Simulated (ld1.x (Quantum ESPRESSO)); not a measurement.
**Chlorine: generating and testing a TM potential**

Do these settings give a usable potential? It is generated, then checked for transferability, scattering, ghosts and hardness.

Program: ld1.x (Quantum ESPRESSO) 7.5. Reference atom: PBE, scalar-relativistic, spherical and spin-unpolarised. All values are calculated.

## Step 1: The atom and the settings

Typed settings, in words:

| Quantity | Value |
| --- | --- |
| element | chlorine (Cl, Z = 17) |
| type | norm-conserving Troullier–Martins (Kleinman–Bylander form) |
| frozen core | [Ne] |
| valence charge | 7 |
| reference configuration | 3s2 3p4.5 (charge +0.5) |
| partial waves | 3s (bound): rc 1.30 bohr; 3p (bound): rc 1.00 bohr; 3d channel at 0.4 Ry: rc 1.35 bohr |
| local potential | all-electron potential smoothed inside 0.80 bohr (lloc = -2) |
| core correction | Bessel-smoothed model core inside 0.70 bohr |

The nodes and maxima of the atom's own shells, from an earlier all-electron run, set the scale for the radii.

All-electron outer shells of the reference configuration (PBE, scalar-relativistic, ld1.x):

| shell | level (eV) | outermost node (bohr) | outermost maximum (bohr) |
| --- | --- | --- | --- |
| 2p | -197.75 | – | 0.30 |
| 3s | -26.19 | 0.55 | 1.27 |
| 3p | -13.81 | 0.53 | 1.41 |
| 3d | -0.60 | – | 4.91 |

## Step 2: Generation

Cl.in reads:

```
 &input
   title='Cl', zed=17., rel=1, dft='PBE', iswitch=3,
   config='[Ne] 3s2 3p4.5 3d-2',
   nld=3, rlderiv=1.50, eminld=-4.0, emaxld=5.0, deld=0.02
 /
 &inputp
   pseudotype=2, tm=.true., lloc=-2, rcloc=0.80,
   nlcc=.true., new_core_ps=.true., rcore=0.70,
   file_pseudopw='Cl.UPF', file_wfcaegen='ae.wfc', file_wfcncgen='nc.wfc', file_beta='beta', file_chi='chi'
 /
3
3S  1  0   2.00   0.00  1.30  1.30  0.0
3P  2  1   4.50   0.00  1.00  1.00  0.0
3D  3  2  -2.00   0.40  1.35  1.35  0.0
 &test
   configts(1)='3s2 3p4.5'
 /
```

Launch:

```bash
ld1.x < Cl.in > Cl.out
```

Output in Cl.out (without the banner and most projector matrices):

```text
     Program LD1 v.7.5
     --------------------------- All-electron run ----------------------------

     Cl
     scalar relativistic calculation

     atomic number is 17.00
     dft =PBE   lsd =0 sic =0 latt =0  beta=0.20 tr2=1.0E-14
     Exchange-correlation= PBE
                           (   1   4   3   4   0   0   0)
     mesh =1157 r(mesh) = 101.16842 a.u. xmin = -7.00 dx = 0.01250
     1 Ry =  13.60569312 eV, c = 137.03599908

     n l     nl                  e(Ry)          e(Ha)          e(eV)
     1 0     1S 1( 2.00)      -202.6742      -101.3371     -2757.5227
     2 0     2S 1( 2.00)       -19.0220        -9.5110      -258.8070
     2 1     2P 1( 6.00)       -14.5345        -7.2672      -197.7516
     3 0     3S 1( 2.00)        -1.9250        -0.9625       -26.1906
     3 1     3P 1( 4.50)        -1.0150        -0.5075       -13.8095

     final scf error:  5.6E-15 reached in  24 iterations

     Etot =    -922.457888 Ry,    -461.228944 Ha,  -12550.678939 eV

     Ekin =     926.632412 Ry,     463.316206 Ha,   12607.476235 eV
     Encl =   -2193.057126 Ry,   -1096.528563 Ha,  -29838.062264 eV
     Eh   =     399.766876 Ry,     199.883438 Ha,    5439.105437 eV
     Exc  =     -55.800049 Ry,     -27.900025 Ha,    -759.198348 eV

     normalization and overlap integrals

     s(1S/1S) =  1.000000  <r> =   0.0910  <r2> =    0.0111  r(max) =   0.0596
     s(2S/2S) =  1.000000  <r> =   0.4441  <r2> =    0.2344  r(max) =   0.3603
     s(2P/2P) =  1.000000  <r> =   0.4068  <r2> =    0.2063  r(max) =   0.3025
     s(3S/3S) =  1.000000  <r> =   1.5130  <r2> =    2.6549  r(max) =   1.2735
     s(3P/3P) =  1.000000  <r> =   1.7691  <r2> =    3.7303  r(max) =   1.4075

     ------------------------ End of All-electron run ------------------------

     --------------------- Generating NC pseudopotential ---------------------

      Generating local potential from pseudized AE potential:
      Matching radius rcloc =   0.8000
      Enforcing V''(0)=0 (lloc=-2)

      Local pseudo, rcloc= 0.792 Estimated cut-off energy=    48.73 Ry

      Computing core charge for nlcc:

       r > 0.71 : true rho core
      Core charge pseudized with two Bessel functions
      Integrated core pseudo-charge :   6.33

      Wfc   3S  rcut= 1.306  Using Troullier-Martins method

      Wfc   3P  rcut= 0.992  Using Troullier-Martins method

      Wfc   3D  rcut= 1.339  Using Troullier-Martins method

     ------------------- End of pseudopotential generation -------------------

     [... the all-electron block is printed once more ...]


     Computing logarithmic derivative in   1.50766
     Computing logarithmic derivative in   1.50766
     Computing the partial wave expansion
     R is outside the sphere for l=    0 j= 0.00
     R is outside the sphere for l=    1 j= 0.00
     R is outside the sphere for l=    2 j= 0.00

     ---------------------- Testing the pseudopotential ----------------------

     Cl
     scalar relativistic calculation

     atomic number is 17.00   valence charge is  7.00
     dft =PBE   lsd =0 sic =0 latt =0  beta=0.20 tr2=1.0E-14
     mesh =1157 r(mesh) = 101.16842 xmin = -7.00 dx = 0.01250

     n l     nl             e AE (Ry)        e PS (Ry)    De AE-PS (Ry)
     1 0     3S   1( 2.00)       -1.92498       -1.92499        0.00002
     2 1     3P   1( 4.50)       -1.01498       -1.01494       -0.00004

     eps = 2.1E-16  iter =  4

     Etot =    -922.457888 Ry,    -461.228944 Ha,  -12550.678939 eV
     Etotps =   -47.279109 Ry,     -23.639554 Ha,    -643.265048 eV

     Ekin =      11.155995 Ry,       5.577998 Ha,     151.785050 eV
     Encl =     -63.476305 Ry,     -31.738153 Ha,    -863.639133 eV
     Ehrt =      22.577577 Ry,      11.288788 Ha,     307.183578 eV
     Ecxc =     -23.606372 Ry,     -11.803186 Ha,    -321.181050 eV
     (Ecc =     -17.676699 Ry,      -8.838349 Ha,    -240.503739 eV)
     Epseu=       6.069996 Ry,       3.034998 Ha,      82.586507 eV

     ---------------------- End of pseudopotential test ----------------------
```

Run time: 2.4 s. Hardware: 1 thread of Intel Xeon 6975P-C, shared host. (Generation and the later configuration tests together.)

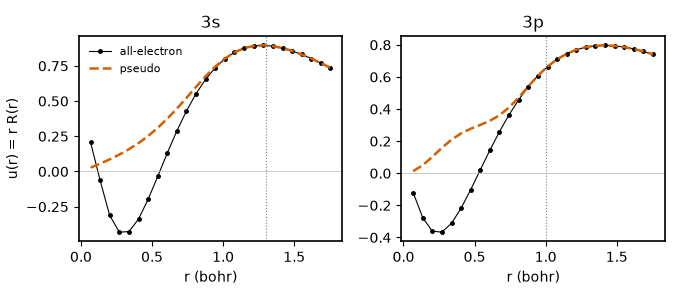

All-electron and pseudo partial waves (3s, 3p), with the matching radii dotted. The curves join 26 sampled radii.

## Step 3: Testing the new file in other configurations

Cl.test.in reads:

```
 &input
   title='Cl', zed=17., rel=1, dft='PBE', iswitch=2,
   config='[Ne] 3s2 3p4.5 3d-2'
 /
 &test
   file_pseudo='Cl.UPF', nconf=8,
   configts(1)='3s2 3p4.5',
   configts(2)='3s2 3p5',
   configts(3)='3s2 3p4',
   configts(4)='3s2 3p3',
   configts(5)='3s2 3p5.3',
   configts(6)='3s1 3p5',
   configts(7)='3s2 3p2',
   configts(8)='3s2 3p1'
 /
```

Launch:

```bash
ld1.x < Cl.test.in > Cl.test.out
```

Cl.test.out, the pseudopotential blocks:

```text
     ---------------------- Testing the pseudopotential ----------------------

     Cl
     scalar relativistic calculation

     atomic number is 17.00   valence charge is  7.00
     dft =PBE   lsd =0 sic =0 latt =0  beta=0.20 tr2=1.0E-14
     mesh =1157 r(mesh) = 101.16842 xmin = -7.00 dx = 0.01250

     n l     nl             e AE (Ry)        e PS (Ry)    De AE-PS (Ry)
     1 0     3S   1( 2.00)       -1.92498       -1.92500        0.00002
     2 1     3P   1( 4.50)       -1.01498       -1.01494       -0.00004

     eps = 7.2E-16  iter =  4

     Etot =    -922.457888 Ry,    -461.228944 Ha,  -12550.678939 eV
     Etotps =   -47.279109 Ry,     -23.639555 Ha,    -643.265052 eV

     Ekin =      11.155995 Ry,       5.577998 Ha,     151.785046 eV
     Encl =     -63.476305 Ry,     -31.738153 Ha,    -863.639132 eV
     Ehrt =      22.577577 Ry,      11.288788 Ha,     307.183578 eV
     Ecxc =     -23.606372 Ry,     -11.803186 Ha,    -321.181050 eV
     (Ecc =     -17.676699 Ry,      -8.838349 Ha,    -240.503739 eV)
     Epseu=       6.069996 Ry,       3.034998 Ha,      82.586506 eV

     ---------------------- End of pseudopotential test ----------------------

     ---------------------- Testing the pseudopotential ----------------------

     Cl
     [...]
     n l     nl             e AE (Ry)        e PS (Ry)    De AE-PS (Ry)
     1 0     3S   1( 2.00)       -1.52083       -1.52138        0.00055
     2 1     3P   1( 5.00)       -0.63174       -0.63207        0.00033

     eps = 8.8E-15  iter = 16

     Etot =    -922.868208 Ry,    -461.434104 Ha,  -12556.261626 eV
     Etotps =   -47.689552 Ry,     -23.844776 Ha,    -648.849405 eV
     dEtot_ae =      -0.410320 Ry
     dEtot_ps =      -0.410442 Ry,   Delta E=       0.000123 Ry

     [...]
     ---------------------- End of pseudopotential test ----------------------

     ---------------------- Testing the pseudopotential ----------------------

     Cl
     [...]
     n l     nl             e AE (Ry)        e PS (Ry)    De AE-PS (Ry)
     1 0     3S   1( 2.00)       -2.35887       -2.35796       -0.00091
     2 1     3P   1( 4.00)       -1.42777       -1.42700       -0.00077

     eps = 6.9E-15  iter = 14

     Etot =    -921.848393 Ry,    -460.924196 Ha,  -12542.386340 eV
     Etotps =   -46.669750 Ry,     -23.334875 Ha,    -634.974296 eV
     dEtot_ae =       0.609495 Ry
     dEtot_ps =       0.609359 Ry,   Delta E=       0.000135 Ry

     [...]
     ---------------------- End of pseudopotential test ----------------------

     ---------------------- Testing the pseudopotential ----------------------

     Cl
     [...]
     n l     nl             e AE (Ry)        e PS (Ry)    De AE-PS (Ry)
     1 0     3S   1( 2.00)       -3.30131       -3.29722       -0.00409
     2 1     3P   1( 3.00)       -2.32879       -2.32530       -0.00349

     eps = 3.6E-15  iter = 10

     Etot =    -919.978069 Ry,    -459.989035 Ha,  -12516.939290 eV
     Etotps =   -44.801259 Ry,     -22.400629 Ha,    -609.552180 eV
     dEtot_ae =       2.479818 Ry
     dEtot_ps =       2.477850 Ry,   Delta E=       0.001968 Ry

     [...]
     ---------------------- End of pseudopotential test ----------------------

     ---------------------- Testing the pseudopotential ----------------------

     Cl
     [...]
     n l     nl             e AE (Ry)        e PS (Ry)    De AE-PS (Ry)
     1 0     3S   1( 2.00)       -1.29508       -1.29578        0.00071
     2 1     3P   1( 5.30)       -0.41816       -0.41857        0.00041

     eps = 6.0E-15  iter = 20

     Etot =    -923.025344 Ry,    -461.512672 Ha,  -12558.399577 eV
     Etotps =   -47.846819 Ry,     -23.923410 Ha,    -650.989138 eV
     dEtot_ae =      -0.567456 Ry
     dEtot_ps =      -0.567710 Ry,   Delta E=       0.000253 Ry

     [...]
     ---------------------- End of pseudopotential test ----------------------

     ---------------------- Testing the pseudopotential ----------------------

     Cl
     [...]
     n l     nl             e AE (Ry)        e PS (Ry)    De AE-PS (Ry)
     1 0     3S   1( 1.00)       -2.40591       -2.40435       -0.00157
     2 1     3P   1( 5.00)       -1.46886       -1.46768       -0.00118

     eps = 3.5E-15  iter = 16

     Etot =    -920.914288 Ry,    -460.457144 Ha,  -12529.677195 eV
     Etotps =   -45.735903 Ry,     -22.867952 Ha,    -622.268665 eV
     dEtot_ae =       1.543600 Ry
     dEtot_ps =       1.543206 Ry,   Delta E=       0.000394 Ry

     [...]
     ---------------------- End of pseudopotential test ----------------------

     ---------------------- Testing the pseudopotential ----------------------

     Cl
     [...]
     n l     nl             e AE (Ry)        e PS (Ry)    De AE-PS (Ry)
     1 0     3S   1( 2.00)       -4.32741       -4.31846       -0.00895  !
     2 1     3P   1( 2.00)       -3.31582       -3.30783       -0.00799  !

     eps = 9.7E-16  iter =  9

     Etot =    -917.162526 Ry,    -458.581263 Ha,  -12478.631870 eV
     Etotps =   -41.991110 Ry,     -20.995555 Ha,    -571.318152 eV
     dEtot_ae =       5.295362 Ry
     dEtot_ps =       5.288000 Ry,   Delta E=       0.007362 Ry

     [...]
     ---------------------- End of pseudopotential test ----------------------

     ---------------------- Testing the pseudopotential ----------------------

     Cl
     [...]
     n l     nl             e AE (Ry)        e PS (Ry)    De AE-PS (Ry)
     1 0     3S   1( 2.00)       -5.42254       -5.40784       -0.01470  !
     2 1     3P   1( 1.00)       -4.37518       -4.36135       -0.01384  !

     eps = 6.1E-17  iter =  9

     Etot =    -913.322754 Ry,    -456.661377 Ha,  -12426.389114 eV
     Etotps =   -38.161922 Ry,     -19.080961 Ha,    -519.219395 eV
     dEtot_ae =       9.135134 Ry
     dEtot_ps =       9.117188 Ry,   Delta E=       0.017946 Ry

     [...]
     ---------------------- End of pseudopotential test ----------------------
```

Energies count from the reference configuration 3s2 3p4.5; the error is all-electron less pseudo. The frozen-core shift comes from a second all-electron run, not shown, with the core orbitals held at their reference shape; it is that run's ΔE less the relaxed one.

| valence configuration | charge | ΔE all-electron (eV) | error AE − PS (meV) | frozen-core shift (meV) |
| --- | --- | --- | --- | --- |
| 3s2 3p5 | 0 | -5.583 | +1.7 | -0.1 |
| 3s2 3p4 | +1 | 8.293 | +1.8 | +0.6 |
| 3s2 3p3 | +2 | 33.740 | +27 | +6.4 |
| 3s2 3p5.3 | -0.3 | -7.721 | +3.4 | 0.0 |
| 3s1 3p5 | +1 | 21.002 | +5.4 | +1.0 |
| 3s2 3p2 | +3 | 72.047 | +100 | +28 |
| 3s2 3p1 | +4 | 124.290 | +244 | +84 |

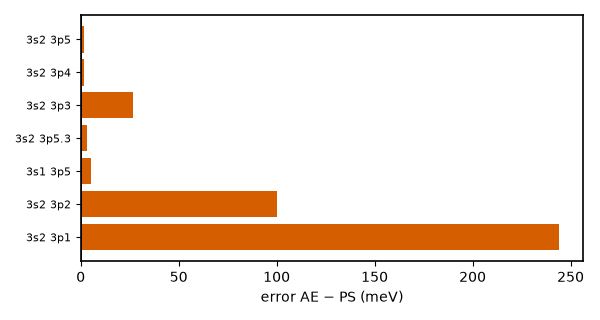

Error of the potential in each test configuration.

## Step 4: Scattering by logarithmic derivatives

Taken from the files of the generation run. The phase is arctan(r·u′/u) with u = r·R, unwrapped, with energies in Ry. A pole is an energy at which the radial function vanishes at the test radius. The pseudo phase is shifted by a multiple of π to meet the all-electron one at the reference energy. Levels narrower than the energy grid can be missing from the poles. The last column is the largest difference on the grid between −1 and +1 Ry.

```tsv
channel	radius (bohr)	reference (Ry)	poles AE	poles PS	window around the reference with phases within 0.05 rad (Ry)	largest difference near zero (rad)
s	1.51	-1.92	2.83	1.67	below 1.3	0.032
p	1.51	-1.01	4.08	3.46	below 4.3	0.012
d	1.51	0.40	4.80	4.86	the whole range	0.000
```

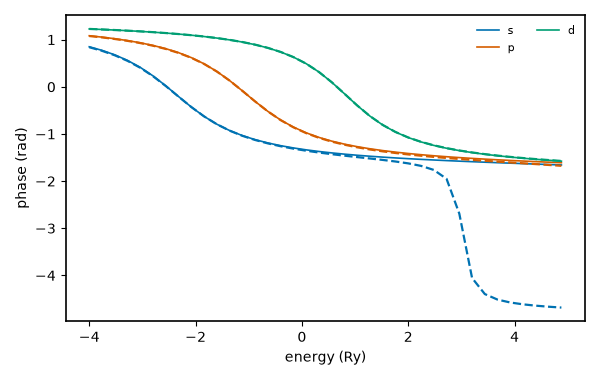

Phases by channel: all-electron solid, pseudo dashed.

## Step 5: Cutoff and ghost test in a Bessel basis

This step uses the generator's waves and projectors in a separate script. Basis: spherical Bessel functions vanishing at 20 bohr, q² up to the cutoff; potential fixed at the reference.

All-electron valence levels (Ry): 3s -1.9250, 3p -1.0150. The lowest levels of each channel (Ry) by cutoff; the last column sums, over occupied levels, occupation times the distance from the level at 400 Ry. A positive value at high cutoff is not a bound level.

| cutoff (Ry) | s #1 | p #1 | d #1 | f #1 | Σ f·Δε (mRy) |
| --- | --- | --- | --- | --- | --- |
| 8 | -1.7777 | -0.8889 | -0.0297 | 0.0411 | 861.8 |
| 18 | -1.8902 | -0.9208 | -0.0346 | 0.0411 | 492.9 |
| 30 | -1.9189 | -0.9245 | -0.0375 | 0.0411 | 419.0 |
| 50 | -1.9217 | -0.9317 | -0.0406 | 0.0411 | 380.8 |
| 70 | -1.9245 | -0.9657 | -0.0413 | 0.0411 | 222.1 |
| 110 | -1.9248 | -1.0119 | -0.0414 | 0.0411 | 13.7 |
| 120 | -1.9249 | -1.0137 | -0.0414 | 0.0411 | 5.5 |
| 160 | -1.9250 | -1.0144 | -0.0415 | 0.0411 | 2.2 |
| 200 | -1.9250 | -1.0147 | -0.0415 | 0.0411 | 0.8 |
| 260 | -1.9250 | -1.0148 | -0.0415 | 0.0411 | 0.5 |
| 400 | -1.9250 | -1.0149 | -0.0415 | 0.0411 | 0.0 |

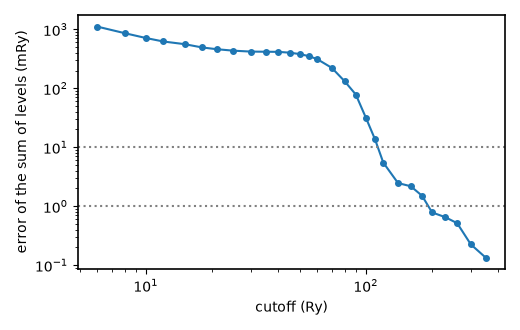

Occupation-weighted error of the valence levels against the cutoff; the dotted lines mark 10 and 1 mRy.

The sum stays within 10 mRy from 120 Ry and within 1 mRy from 200 Ry. The sum leaves out empty levels, which can need more. Ghost test: no level below the all-electron spectrum of its channel (s, p, d, f tested).

## Step 6: Outcome

```
                                                quantity                  value
               cutoffs for 10 and 1 mRy, occupied levels      120 Ry and 200 Ry
                                            bound ghosts             none found
                            largest test error (AE − PS)  +244 meV, for 3s2 3p1
largest phase difference near zero energy, channels read              0.032 rad
```

By total energies transferability is fair for so large an energy: the largest error is 244 meV on 124.3 eV, for 3s2 3p1. That test lies far up in energy; among those under 40 eV, nearer to bonding, the largest error is 27 meV. It counts as hard, with 120 Ry needed at the looser tolerance. The slowest occupied level is 3p: taken alone it needs 140 Ry to come within 1 mRy, against 70 Ry for 3s. The Bessel-basis test finds no level below the valence levels. Of the channels read, s scatters worst near zero energy, by up to 0.03 rad. In the s channel the atom's pole at 2.83 Ry sits lower, at 1.67 Ry, in the pseudo curve. These are tests on the free atom; a crystal test is still owed.
